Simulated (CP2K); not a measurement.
# GFN1-xTB run of BSiNH6Se (SMILES B[SiH](N)[SeH])

Aim: the energy difference between two shapes of BSiNH6Se at GFN1-xTB, from 2 runs. 

Program for the calculation: CP2K 2026.2.

### 1 Starting point

The species is BSiNH6Se (10 atoms), meant as a singlet with charge 0. As SMILES, `B[SiH](N)[SeH]`. The shape comes from GFN2-xTB, which is rough for such elements, and wasn't checked as a minimum. This is one conformer, not always the lowest.

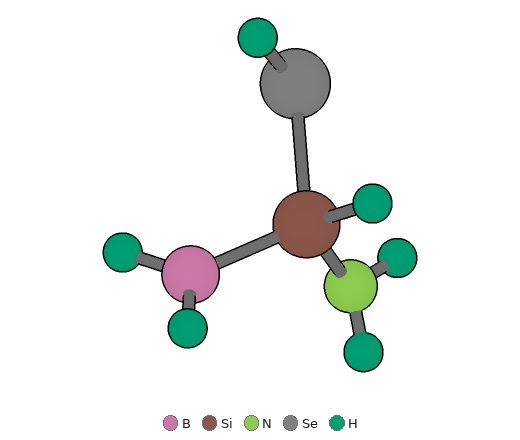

The structure, seen from a chosen angle (boron pink, silicon brown, nitrogen green, selenium grey, hydrogen teal).

### 2 Energy and forces at GFN1-xTB

Contents of run.inp:

```
&GLOBAL
  PROJECT run
  RUN_TYPE ENERGY_FORCE
  PRINT_LEVEL MEDIUM
&END GLOBAL

&FORCE_EVAL
  METHOD QS
  &DFT
    # Quickstep
    &QS
      METHOD XTB
      EPS_DEFAULT 1.0E-10
      &XTB
        GFN_TYPE TBLITE
        &TBLITE
          METHOD GFN1
        &END TBLITE
        CHECK_ATOMIC_CHARGES F
      &END XTB
    &END QS
    # cluster boundary conditions
    &POISSON
      PERIODIC NONE
      POISSON_SOLVER ANALYTIC
    &END POISSON
    &SCF
      SCF_GUESS ATOMIC
      EPS_SCF 1.0E-07
      MAX_SCF 150
      ADDED_MOS 8
      &DIAGONALIZATION
        ALGORITHM STANDARD
      &END DIAGONALIZATION
      &MIXING
        METHOD DIRECT_P_MIXING
        ALPHA 0.4
      &END MIXING
      &SMEAR ON
        METHOD FERMI_DIRAC
        ELECTRONIC_TEMPERATURE [K] 300
      &END SMEAR
    &END SCF
    &PRINT
      &MOMENTS
        PERIODIC F
        REFERENCE COM
        MAX_MOMENT 1
      &END MOMENTS
      &MO ON
        ENERGIES T
        OCCUPATION_NUMBERS T
        NDIGITS 6
        &EACH
          QS_SCF 0
        &END EACH
        ADD_LAST NUMERIC
      &END MO
      &HIRSHFELD OFF
      &END HIRSHFELD
    &END PRINT
  &END DFT
  # atoms, cell and kinds
  &SUBSYS
    &CELL
      ABC 15.7 15.7 16
      PERIODIC NONE
    &END CELL
    &COORD
      B      6.532725     8.995635     7.870470
      Si     8.233835     8.178825     8.394140
      N      7.952395     6.657195     9.155190
      Se     9.547315     7.472655     6.584080
      H      6.033675     8.795965     6.834080
      H      5.983735     9.722695     8.600610
      H      9.205615     9.031335     9.117950
      H      8.697155     5.977305     9.188470
      H      7.390735     6.603545     9.988190
      H      9.716265     8.773115     6.011810
    &END COORD
  &END SUBSYS
  &PRINT
    &FORCES ON
    &END FORCES
  &END PRINT
&END FORCE_EVAL
```

On the command line:

```
$ OMP_NUM_THREADS=1 cp2k.psmp -i run.inp -o run.out
```

Standard output:

```text
CP2K| version string:                                       CP2K version 2026.2
[...]
 GLOBAL| Method name                                                        CP2K
[...]
 GLOBAL| Run type                                                   ENERGY_FORCE
[...]
                             - Atoms:                                         10
[...]
                             - Spherical basis functions:                     38
[...]
 Number of electrons:                                                         24
[...]
  *** SCF run converged in    13 steps ***
[...]
  Fermi energy:                                                -0.33913949231522
[...]
 TB_DIPOLE| Moment [Debye]         -0.00817809      -0.33986906       0.59273671
 TB_DIPOLE| Derivative [a.u.]       0.00000000       0.00000000       0.00000000
[...]
 ENERGY| Total FORCE_EVAL ( QS ) energy [hartree]            -13.056261647076091
 FORCES| Atomic forces [hartree/bohr]
 FORCES|   Atom     x               y               z               |f|
 FORCES|      1  8.84234295E-03 -4.00640706E-03  8.52381266E-03   1.29187348E-02
 FORCES|      2  3.97422804E-02 -1.06942783E-02 -2.87361957E-02   5.01954717E-02
 FORCES|      3  4.42702570E-03  8.91802936E-03  3.32740121E-03   1.04976856E-02
 FORCES|      4 -1.54499005E-02  8.95348275E-05  2.02967125E-02   2.55081160E-02
 FORCES|      5 -9.45433269E-03  2.22738571E-04 -9.36117156E-03   1.33065981E-02
 FORCES|      6 -1.23021731E-02  1.10990951E-02  3.23080894E-03   1.68810989E-02
 FORCES|      7 -1.03831307E-02 -1.19850459E-03  2.34523604E-03   1.07119535E-02
 FORCES|      8 -3.48017277E-03 -3.89752301E-03  1.05285631E-03   5.33017772E-03
 FORCES|      9 -2.21452672E-03 -5.94726781E-03  7.97658506E-04   6.39612242E-03
 FORCES|     10  2.72587385E-04  5.41458288E-03 -1.47711893E-03   5.61906505E-03
 FORCES| Sum     1.96240593E-17  1.73472348E-18  3.51281504E-17
 FORCES| Total atomic force                                       4.02753016E-17
[...]
```

Wall time 0.29 s (1 thread of Arm Neoverse V1, shared host).

### 3 The distorted shape at the same level

Contents of qs.inp:

```
&global
  project qs
  run_type ENERGY_FORCE
  print_level MEDIUM
&end global
&force_eval
  method QS
  &dft
    charge 0
    multiplicity 1
    &qs
      method XTB
      eps_default 1.0E-10
      &xtb
        gfn_type TBLITE
        &tblite
          method GFN1
        &end tblite
        check_atomic_charges F
      &end xtb
    &end qs
    &poisson
      periodic NONE
      poisson_solver ANALYTIC
    &end poisson
    &scf
      scf_guess ATOMIC
      eps_scf 1.0E-07
      max_scf 150
      added_mos 8
      &diagonalization
        algorithm STANDARD
      &end diagonalization
      &mixing
        method DIRECT_P_MIXING
        alpha 0.4
      &end mixing
      &smear ON
        method FERMI_DIRAC
        electronic_temperature [K] 300
      &end smear
    &end scf
    &print
      &moments
        periodic F
        reference COM
        max_moment 1
      &end moments
      &mo ON
        energies T
        occupation_numbers T
        ndigits 6
        &each
          qs_scf 0
        &end each
        add_last NUMERIC
      &end mo
      &hirshfeld OFF
      &end hirshfeld
    &end print
  &end dft
  &subsys
    &cell
      abc [angstrom] 15.7 15.7 15.9
      periodic NONE
    &end cell
    &coord
      B      6.576378     8.997749     7.768928
      Si     8.276428     8.166253     8.306587
      N      7.953176     6.648199     9.089973
      Se     9.574237     7.453842     6.515789
      H      6.067907     8.793087     6.792892
      H      5.977693     9.722957     8.505354
      H      9.183658     9.044745     9.065110
      H      8.727343     5.977043     9.135897
      H      7.413367     6.631944     9.916682
      H      9.722307     8.759107     5.983318
    &end coord
  &end subsys
  &print
    &forces ON
    &end forces
  &end print
&end force_eval
```

On the command line:

```
$ OMP_NUM_THREADS=1 cp2k.psmp -i qs.inp -o qs.out
```

Standard output:

```text
CP2K| version string:                                       CP2K version 2026.2
[...]
 GLOBAL| Method name                                                        CP2K
[...]
 GLOBAL| Run type                                                   ENERGY_FORCE
[...]
                             - Atoms:                                         10
[...]
                             - Spherical basis functions:                     38
[...]
 Number of electrons:                                                         24
[...]
  *** SCF run converged in    13 steps ***
[...]
  Fermi energy:                                                -0.33883518607126
[...]
 TB_DIPOLE| Moment [Debye]          0.21296537      -0.30507193       0.42938816
 TB_DIPOLE| Derivative [a.u.]       0.00000000       0.00000000       0.00000000
[...]
 ENERGY| Total FORCE_EVAL ( QS ) energy [hartree]            -13.055842917523396
 FORCES| Atomic forces [hartree/bohr]
 FORCES|   Atom     x               y               z               |f|
 FORCES|      1  1.31479492E-02  5.19113010E-03  3.70970874E-02   3.96989962E-02
 FORCES|      2  3.03766630E-02 -1.26002458E-02 -2.41033580E-02   4.07735173E-02
 FORCES|      3  2.44435067E-02  7.87543577E-03 -1.38567105E-02   2.91807460E-02
 FORCES|      4 -1.43169675E-02 -4.71394349E-03  2.17087673E-02   2.64285338E-02
 FORCES|      5 -2.01661135E-02 -5.03545148E-03 -3.35807357E-02   3.94929578E-02
 FORCES|      6 -4.06262184E-03  4.14951837E-03 -1.55588947E-03   6.01200391E-03
 FORCES|      7 -6.62761372E-03 -1.34561167E-03  2.15026030E-03   7.09644656E-03
 FORCES|      8 -1.35770966E-02  3.51429698E-03  1.66200203E-03   1.41226799E-02
 FORCES|      9 -1.06769559E-02 -7.56355858E-03  1.49892081E-02   1.98967627E-02
 FORCES|     10  1.45925019E-03  1.05284298E-02 -4.51063147E-03   1.15465597E-02
 FORCES| Sum    -6.09321621E-17 -1.30104261E-16  8.67361738E-17
 FORCES| Total atomic force                                       1.67818387E-16
[...]
```

It took 0.28 s on 1 thread of Arm Neoverse V1, shared host.

### 4 Results

Level: GFN1-xTB.

| quantity | value |
| --- | --- |
| first shape: total energy | -13.05626 Eh |
| first shape: dipole moment (from atomic charges alone) | 0.68 D |
| first shape: HOMO energy | -10.09 eV |
| first shape: LUMO energy | -8.37 eV |
| first shape: HOMO–LUMO gap | 1.72 eV |
| first shape: largest force on an atom | 2.581 eV/Å |
| distorted shape: total energy | -13.05584 Eh |
| distorted shape: dipole moment (from atomic charges alone) | 0.57 D |
| distorted shape: HOMO energy | -10.19 eV |
| distorted shape: LUMO energy | -8.32 eV |
| distorted shape: HOMO–LUMO gap | 1.86 eV |
| distorted shape: largest force on an atom | 2.097 eV/Å |
| energy change with the atoms displaced | 0.011 eV |

**Reading.** With the atoms displaced the energy rises by 0.01 eV (1.1 kJ/mol). The first shape isn't relaxed at this level, so the change isn't measured from a minimum. The largest force (first shape) is 2.58 eV/Å: the shape isn't a stationary point for this species at this level. The dipole (first shape) comes from point charges on the atoms alone, without atomic dipoles, so it is partial. The dipole (distorted shape) comes from point charges on the atoms alone, without atomic dipoles, so it is partial.
